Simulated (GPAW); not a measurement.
## STM contrast on alpha-In2S3 ferroelectric layer monolayer

What would a tunnelling microscope show on alpha-In2S3 ferroelectric layer monolayer?

Main program and level: GPAW 26.7.0; GPAW, PAW setups; layer in a repeated cell with vacuum, relaxation of atoms and in-plane cell, in the first sound run; inputs show where later runs differ.

### Step 1. The starting structure

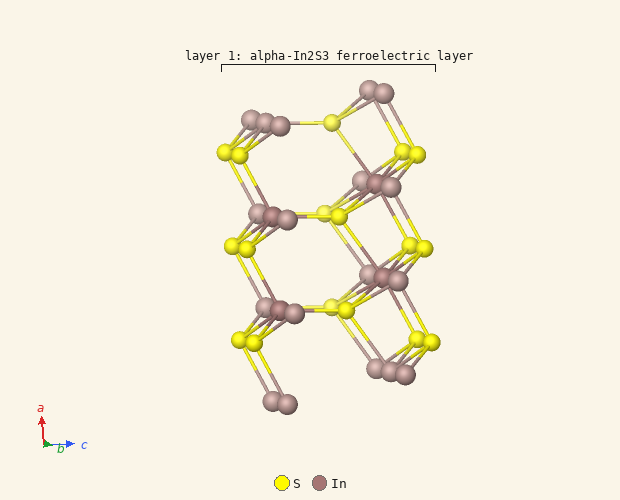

The cell as given, from the side, with the c axis across the page (sulfur yellow, indium brown). 2×1×1 cells are drawn. Some periodic images of atoms are drawn too.

The cell holds 5 atoms: 3 S and 2 In. Cell: a = 3.940 Å, b = 3.940 Å, c = 20.625 Å, α = 90.0°, β = 90.0°, γ = 120.0°. Vacuum lies along c.

### Step 2. Relaxation

Forces are removed first; all later runs use this geometry.

The input, run.py:

```python
import json
import numpy as np
from ase import Atoms
from ase.filters import FrechetCellFilter
from ase.optimize import BFGS
from gpaw import GPAW, PW

slab = Atoms(
    ['S', 'In', 'S', 'In', 'S'],
    positions=[
        [0.00000, 0.00000, 7.00000],
        [-0.00000, 2.27476, 8.23837],
        [-0.00000, 2.27476, 10.70837],
        [1.97000, 1.13738, 12.37507],
        [0.00000, 0.00000, 13.62507]],
    cell=[[3.94, 0.0, 0.0], [-1.97, 3.41214, 0.0], [0.0, 0.0, 20.6251]],
    pbc=[True, True, True])

slab.calc = GPAW(mode=PW(600), xc='PBE', kpts={'size': (9, 9, 1), 'gamma': True},
                 occupations={'name': 'fermi-dirac', 'width': 0.05}, nbands='160%',
                 convergence={'density': 1e-05}, maxiter=200,
                 symmetry={'tolerance': 1e-3}, txt='slab.txt')
result = {}
# The in-plane cell is free; stress needs a cell that repeats along all three vectors
path = []
opt = BFGS(FrechetCellFilter(slab, mask=[1, 1, 0, 0, 0, 1]), maxstep=0.2)
opt.attach(lambda: path.append((slab.get_potential_energy(), slab.positions.tolist(), slab.get_forces().tolist())))
result['relaxed'] = bool(opt.run(fmax=0.02, steps=45))
result['path'] = path
result['cell'] = slab.cell.tolist()
print('in-plane lattice', slab.cell.cellpar().round(4)[[0, 1, 5]])
energy = slab.get_potential_energy()
fermi = slab.calc.get_fermi_level()
v = slab.calc.get_electrostatic_potential().mean((0, 1)) - fermi
n = slab.calc.get_pseudo_density().mean((0, 1))
L = slab.cell[2, 2]
z = np.arange(len(v)) * L / len(v)
low, high = slab.positions[:, 2].min(), slab.positions[:, 2].max()
below, above = np.interp([low - 4.8, high + 4.8], z, v)
slopes = [np.interp(x, z, np.gradient(v, z)) for x in (low - 4.8, high + 4.8)]
eps = np.array([[slab.calc.get_eigenvalues(k, s) for k in range(len(slab.calc.get_ibz_k_points()))]
                for s in range(slab.calc.get_number_of_spins())]) - fermi
top, bottom = eps[eps < 0].max(), eps[eps > 0].min()
dipole = slab.get_dipole_moment()[2]
print(f'energy {energy:.4f} eV, Fermi level {fermi:.4f} eV, dipole {dipole:.5f} e A')
print(f'potential 4.8 A off the faces, from the Fermi level: lower {below:.4f} eV, upper {above:.4f} eV')
print(f'slope of the potential there: lower {slopes[0]:.5f}, upper {slopes[1]:.5f} eV/A')
print(f'nearest levels on the mesh: {top:.4f} and {bottom:.4f} eV')
print('magnetic moment', round(slab.get_magnetic_moment(), 3))
result.update(energy=energy, fermi=fermi, dipole=dipole, below=below, above=above, slopes=slopes, edges=[top, bottom],
              z=z.tolist(), v=v.tolist(), n=n.tolist(), positions=slab.positions.tolist(),
              forces=slab.get_forces(apply_constraint=False).tolist(), moments=slab.get_magnetic_moments().tolist())
json.dump(result, open('result.json', 'w'))
```

Run with:

```bash
OMP_NUM_THREADS=1 OPENBLAS_NUM_THREADS=1 python run.py
```

Log:

```text
Step          Energy          fmax
BFGS:    0      -20.511171        0.684819
BFGS:    1      -20.522898        0.603132
BFGS:    2      -20.563578        0.398806
BFGS:    3      -20.567181        0.332743
BFGS:    4      -20.578348        0.263997
BFGS:    5      -20.579563        0.202423
BFGS:    6      -20.582395        0.093941
BFGS:    7      -20.582764        0.079391
BFGS:    8      -20.584124        0.067028
BFGS:    9      -20.584492        0.045657
BFGS:   10      -20.584835        0.043061
BFGS:   11      -20.585112        0.043214
BFGS:   12      -20.585450        0.033905
BFGS:   13      -20.585579        0.013223
in-plane lattice [  3.9219   3.9219 120.    ]
energy -20.5856 eV, Fermi level -1.0270 eV, dipole -0.17233 e A
potential 4.8 A off the faces, from the Fermi level: lower 5.4176 eV, upper 5.9445 eV
slope of the potential there: lower -0.11354, upper -0.11345 eV/A
nearest levels on the mesh: -0.6672 and 0.5282 eV
magnetic moment 0.0
```

Elapsed: 12 min, on 1 thread of Intel Xeon Platinum 8488C (Sapphire Rapids), shared host; peak memory 0.49 GiB.

This step gave:

* dipole along the normal: -0.1723 e·Å
* levels nearest the Fermi level on the mesh: -0.6672, 0.5282 eV from the Fermi level

The electrostatic potential energy of an electron (without an applied field's), less the Fermi level, planar mean oscillates, so the rows of the table below give means over windows of 1.72 Å about each position, cut where the curve ends. Its maxima inside the range that stand out by 2 % of the span (Å: eV): 7.6: -8.72, 9.7: 2.61, 11.4: -1.62, 13.0: -6.40, 15.7: 6.20. Its minima: 7.2: -13.0, 8.3: -14.1, 10.7: -10.2, 12.3: -12.8, 13.5: -11.4.

Table of electrostatic potential energy of an electron (without an applied field's), less the Fermi level, planar mean by z; means over each step:

```
z (Å)  electrostatic potential energy of an electron (without an applied field's), less the Fermi level, planar mean (eV)
 0.86                                                                                                                5.59
 2.58                                                                                                                5.39
 4.30                                                                                                                5.18
 6.02                                                                                                                2.23
 7.74                                                                                                               -11.4
 9.46                                                                                                              -0.653
11.18                                                                                                               -5.58
12.90                                                                                                               -9.69
14.62                                                                                                                3.40
16.34                                                                                                                6.15
18.06                                                                                                                5.97
19.78                                                                                                                5.78
```

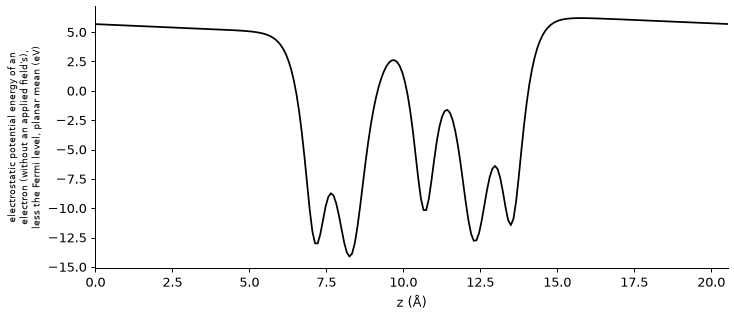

Electrostatic potential energy of an electron (without an applied field's), less the Fermi level, planar mean, plotted against z.

Table of pseudo valence density, planar mean by z:

```
z (Å)  pseudo valence density, planar mean (e/Å³)
    3                                      5.2e-6
    4                                      1.1e-4
    5                                     0.00249
    6                                      0.0561
    7                                       0.292
    8                                       0.784
    9                                       0.190
   10                                       0.196
   11                                       0.328
   12                                       0.641
   13                                       0.444
   14                                       0.255
   15                                      0.0203
   16                                      9.3e-4
   17                                      4.6e-5
```

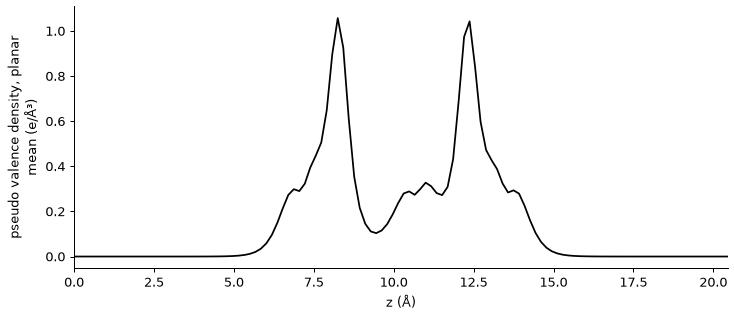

Pseudo valence density, planar mean against z.

The relaxation lowered the energy of the cell by 0.0744 eV (energies extrapolated to zero smearing; the optimiser's log prints free energies). The largest force left on a free atom is 0.013 eV/Å.

### Step 3. The slab's potential

The work function is the vacuum plateau of the electrostatic potential less the Fermi level; a dipole layer lets the two faces have plateaus of their own.

This step: GPAW, PAW setups; slab in vacuum (GPAW 26.7.0).

The cell differs from the one that the last finished run ended in (c 20.625 → 20.383 Å).

The input, run.py:

```python
import json
import numpy as np
from ase import Atoms
from ase.dft.stm import STM
from gpaw import GPAW, PW

slab = Atoms(
    ['S', 'In', 'S', 'In', 'S'],
    positions=[
        [0.00000, -0.00000, 7.00000],
        [0.00000, 2.26430, 8.14287],
        [0.00000, 2.26430, 10.55249],
        [1.96095, 1.13215, 12.17722],
        [-0.00000, 0.00000, 13.38311]],
    cell=[[3.92189, -0.0, 0.0], [-1.96095, 3.39646, 0.0], [0.0, 0.0, 20.3831]],
    pbc=[True, True, False])

slab.calc = GPAW(mode=PW(400), xc='PBE', kpts={'size': (9, 9, 1), 'gamma': True},
                 occupations={'name': 'fermi-dirac', 'width': 0.05}, nbands='160%',
                 convergence={'density': 1e-05}, maxiter=200,
                 poissonsolver={'dipolelayer': 'xy'},
                 symmetry={'tolerance': 1e-3}, txt='slab.txt')
result = {}
energy = slab.get_potential_energy()
fermi = slab.calc.get_fermi_level()
v = slab.calc.get_electrostatic_potential().mean((0, 1)) - fermi
n = slab.calc.get_pseudo_density().mean((0, 1))
L = slab.cell[2, 2]
z = np.arange(len(v)) * L / len(v)
low, high = slab.positions[:, 2].min(), slab.positions[:, 2].max()
below, above = np.interp([low - 4.8, high + 4.8], z, v)
slopes = [np.interp(x, z, np.gradient(v, z)) for x in (low - 4.8, high + 4.8)]
eps = np.array([[slab.calc.get_eigenvalues(k, s) for k in range(len(slab.calc.get_ibz_k_points()))]
                for s in range(slab.calc.get_number_of_spins())]) - fermi
top, bottom = eps[eps < 0].max(), eps[eps > 0].min()
dipole = slab.get_dipole_moment()[2]
print(f'energy {energy:.4f} eV, Fermi level {fermi:.4f} eV, dipole {dipole:.5f} e A')
print(f'potential 4.8 A off the faces, from the Fermi level: lower {below:.4f} eV, upper {above:.4f} eV')
print(f'slope of the potential there: lower {slopes[0]:.5f}, upper {slopes[1]:.5f} eV/A')
print(f'nearest levels on the mesh: {top:.4f} and {bottom:.4f} eV')
print('magnetic moment', round(slab.get_magnetic_moment(), 3))
result.update(energy=energy, fermi=fermi, dipole=dipole, below=below, above=above, slopes=slopes, edges=[top, bottom],
              z=z.tolist(), v=v.tolist(), n=n.tolist(), positions=slab.positions.tolist(),
              forces=slab.get_forces(apply_constraint=False).tolist(), moments=slab.get_magnetic_moments().tolist())

# Images need the states of the whole zone, up to time reversal
slab.calc = slab.calc.fixed_density(symmetry={'point_group': False}, txt='states.txt', nbands='280%',
                                    convergence={'bands': 'CBM+2.3'})
stm = STM(slab)
result['stm'] = []
for bias in [-1.5, 2.0]:
    height = high + 3.0
    current = stm.get_averaged_current(bias, height)
    x, y, h = stm.scan(bias, current)
    i, f = divmod(height / L * stm.ldos.shape[2], 1)
    I = abs((1 - f) * stm.ldos[:, :, int(i)] + f * stm.ldos[:, :, int(i) + 1])
    print(f'bias {bias} V: mean current at 3.0 A {current:.4e}, corrugation {np.ptp(h):.4f} A')
    result['stm'].append(dict(bias=bias, current=current, h=(h - high).tolist(), I=I.tolist()))
json.dump(result, open('result.json', 'w'))
```

Log:

```text
energy -20.2506 eV, Fermi level -0.9734 eV, dipole -0.10722 e A
potential 4.8 A off the faces, from the Fermi level: lower 4.9559 eV, upper 6.4101 eV
slope of the potential there: lower -0.00012, upper 0.00009 eV/A
nearest levels on the mesh: -0.6440 and 0.5061 eV
magnetic moment 0.0
bias -1.5 V: mean current at 3.0 A 7.3446e-05, corrugation 0.5894 A
bias 2.0 V: mean current at 3.0 A 1.3596e-05, corrugation 0.4134 A
```

The job ended after 2.1 min (1 thread; peak memory 0.52 GiB).

Numbers from this step:

* dipole along the normal: -0.1072 e·Å
* levels nearest the Fermi level on the mesh: -0.6440, 0.5061 eV from the Fermi level
* upper work function: 6.410 eV
* lower work function: 4.956 eV
* corrugation -1.5: 0.5894 Å
* corrugation 2: 0.4134 Å
* upper ionisation energy: 7.054 eV

The electrostatic potential energy of an electron (without an applied field's), less the Fermi level, planar mean oscillates, so the rows of the table below give means over windows of 1.7 Å about each position, cut where the curve ends. Its maxima inside the range that stand out by 2 % of the span (Å: eV): 7.5: -8.76, 9.6: 2.63, 11.3: -1.61, 12.8: -6.37, 19.2: 6.41. Its minima: 7.0: -13.1, 8.1: -14.0, 10.5: -10.1, 12.2: -12.8, 13.4: -11.4.

Table of electrostatic potential energy of an electron (without an applied field's), less the Fermi level, planar mean by z; means over each step:

```
z (Å)  electrostatic potential energy of an electron (without an applied field's), less the Fermi level, planar mean (eV)
 0.85                                                                                                                5.04
 2.55                                                                                                                4.96
 4.25                                                                                                                4.94
 5.95                                                                                                                1.64
 7.65                                                                                                               -11.5
 9.35                                                                                                              -0.505
11.05                                                                                                               -5.58
12.75                                                                                                               -9.68
14.45                                                                                                                3.26
16.15                                                                                                                6.39
17.85                                                                                                                6.41
19.55                                                                                                                6.37
```

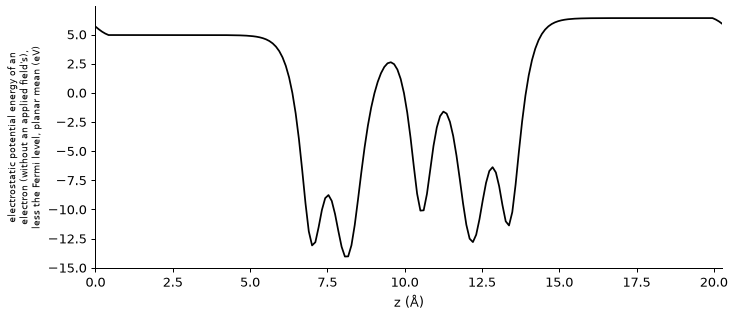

Electrostatic potential energy of an electron (without an applied field's), less the Fermi level, planar mean, plotted against z.

Pseudo valence density, planar mean against z:

```
z (Å)  pseudo valence density, planar mean (e/Å³)
    2                                           0
    4                                      1.9e-4
    6                                      0.0861
    8                                       0.953
   10                                       0.235
   12                                       0.855
   14                                       0.208
   16                                      6.0e-4
   18                                      1.4e-6
```

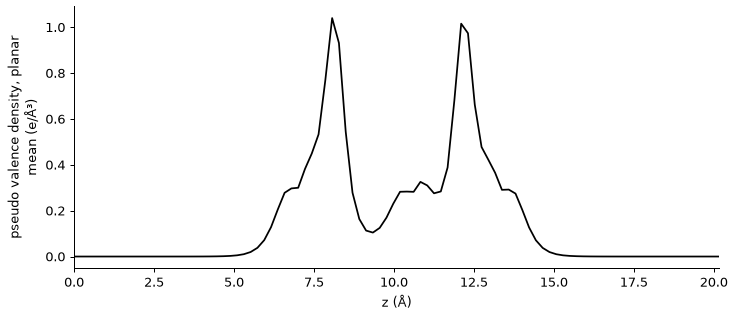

Pseudo valence density, planar mean, plotted against z.

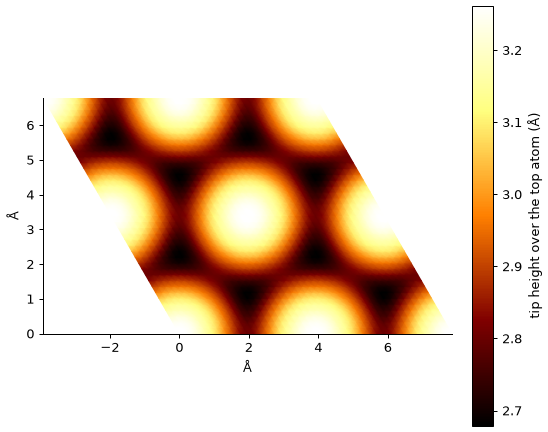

Tip height over the top atom over a1 and a2. Sample bias -1.5 V, constant current at the mean current 3.0 Å over the top atom. The cell is repeated, with its origin at the lower left corner.

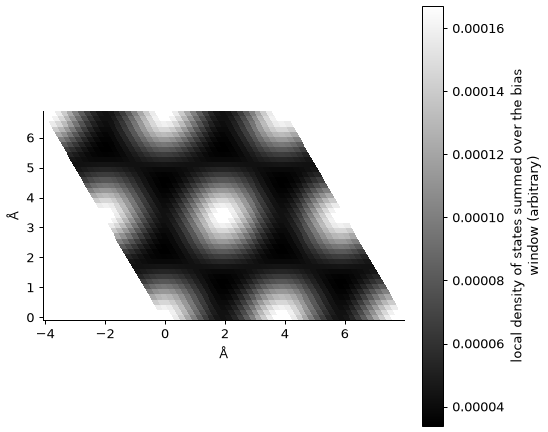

Local density of states summed over the bias window over a1 and a2. Sample bias -1.5 V, constant height 3.0 Å over the top atom. The cell is repeated, with its origin at the lower left corner.

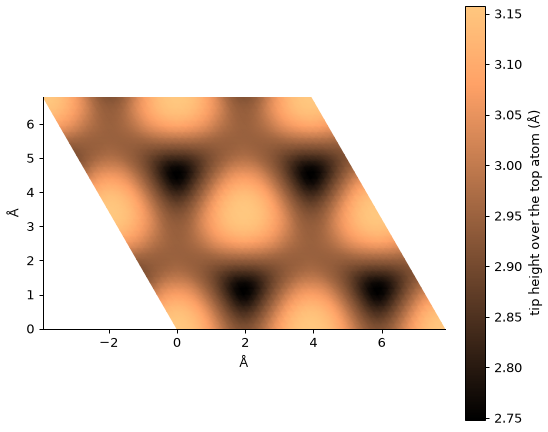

Tip height over the top atom over a1 and a2. Sample bias 2 V, constant current at the mean current 3.0 Å over the top atom. The cell is repeated, with its origin at the lower left corner.

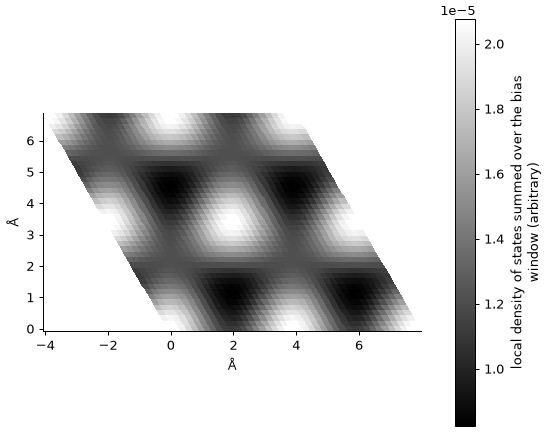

Local density of states summed over the bias window over a1 and a2. Sample bias 2 V, constant height 3.0 Å over the top atom. The cell is repeated, with its origin at the lower left corner.

The layer is gapped, so the Fermi level lies somewhere inside the gap, set by smearing and numerics, and these work functions are no property of the material; the band edges below the vacuum level are. The potential is flat to 1.2e-4 eV/Å where it is read, so the vacuum is wide enough.

### Step 4. A changed run

One more run, with changed settings.

run.py: that of step 3 with these lines changed.

```diff
@@ -3,3 +3,2 @@
 from ase import Atoms
-from ase.dft.stm import STM
 from gpaw import GPAW, PW
@@ -17,5 +16,5 @@
 
-slab.calc = GPAW(mode=PW(400), xc='PBE', kpts={'size': (9, 9, 1), 'gamma': True},
+slab.calc = GPAW(mode=PW(100), xc='PBE', kpts={'size': (9, 9, 1), 'gamma': True},
                  occupations={'name': 'fermi-dirac', 'width': 0.05}, nbands='160%',
-                 convergence={'density': 1e-05}, maxiter=200,
+                 convergence={'density': 1e-05}, maxiter=50,
                  poissonsolver={'dipolelayer': 'xy'},
@@ -44,16 +43,2 @@
               forces=slab.get_forces(apply_constraint=False).tolist(), moments=slab.get_magnetic_moments().tolist())
-
-# Images need the states of the whole zone, up to time reversal
-slab.calc = slab.calc.fixed_density(symmetry={'point_group': False}, txt='states.txt', nbands='280%',
-                                    convergence={'bands': 'CBM+2.3'})
-stm = STM(slab)
-result['stm'] = []
-for bias in [-1.5, 2.0]:
-    height = high + 3.0
-    current = stm.get_averaged_current(bias, height)
-    x, y, h = stm.scan(bias, current)
-    i, f = divmod(height / L * stm.ldos.shape[2], 1)
-    I = abs((1 - f) * stm.ldos[:, :, int(i)] + f * stm.ldos[:, :, int(i) + 1])
-    print(f'bias {bias} V: mean current at 3.0 A {current:.4e}, corrugation {np.ptp(h):.4f} A')
-    result['stm'].append(dict(bias=bias, current=current, h=(h - high).tolist(), I=I.tolist()))
 json.dump(result, open('result.json', 'w'))
```

Log:

```text
energy 247.6609 eV, Fermi level -2.3211 eV, dipole -0.03075 e A
potential 4.8 A off the faces, from the Fermi level: lower 8.0434 eV, upper 8.5914 eV
slope of the potential there: lower -0.25112, upper 0.26173 eV/A
nearest levels on the mesh: -0.0846 and 0.3876 eV
magnetic moment 0.0
```

It took 9.3 s on 1 thread; peak memory 0.13 GiB.

The run finished. A setting was moved off its sound value on purpose, so it serves as a test and not as the result.

The fault put into the input: a cutoff far too low (ecut = 100).

The two runs compared:

```
                     quantity   this run  sound run  difference
dipole along the normal (e·Å)  -0.030749   -0.10722      0.0765
```

One result that differs is the dipole along the normal, -0.0307 e·Å against -0.107 e·Å.

### Step 5. Results

| Property | Result |
| --- | --- |
| work function, upper and lower face (Fermi level placed in the gap by the smearing) | 6.410 and 4.956 eV |
| ionisation energy from the upper face (highest filled level on the mesh) | 7.05 eV |
| electron affinity from the upper face (lowest empty Kohn-Sham level on the mesh) | 5.90 eV |
| dipole along the normal | -0.107 e Å |
| corrugation at -1.5 V | 0.589 Å |
| corrugation at 2 V | 0.413 Å |

What this shows: The corrugation at constant current is largest at -1.5 V, where the tip height varies by 0.59 Å over the cell. Negative sample bias images filled states, positive bias empty ones. The two faces differ by 1.5 eV, the step that the slab's dipole makes (e p/(ε0 A) gives 1.5 eV), so the dipole layer is needed. The levels nearest the Fermi level on the mesh lie 1.15 eV apart, so the slab is gapped there: the smearing puts the Fermi level inside the gap, and from either face the ionisation energy is the work function plus 0.64 eV. Both are Kohn-Sham levels on the mesh, and semilocal gaps are too small, so the affinity tends to come out too large and the ionisation energy too small. The images are of Tersoff-Hamann type: an s-wave tip, no tip-sample forces, heights closer than in a microscope. The relaxation of atoms and cell ran in a fully periodic cell without the dipole layer, so the atoms of this polar layer felt a small spurious field. Biases count from a Fermi level whose place in the gap is arbitrary, so only their reach past the band edges has a meaning. The layer's cell and atoms come from the relaxation; spin-orbit coupling and temperature are left out.

[Logs are printed without paths, hosts, clocks, repeated set-up lines and the standing remarks that a program may print on its own settings, such as how far it seeks lower states.]

[Hosts, paths, dates, database ids (printed as entryN), source tags and the programs' standing remarks are cut or masked in the printed files.]
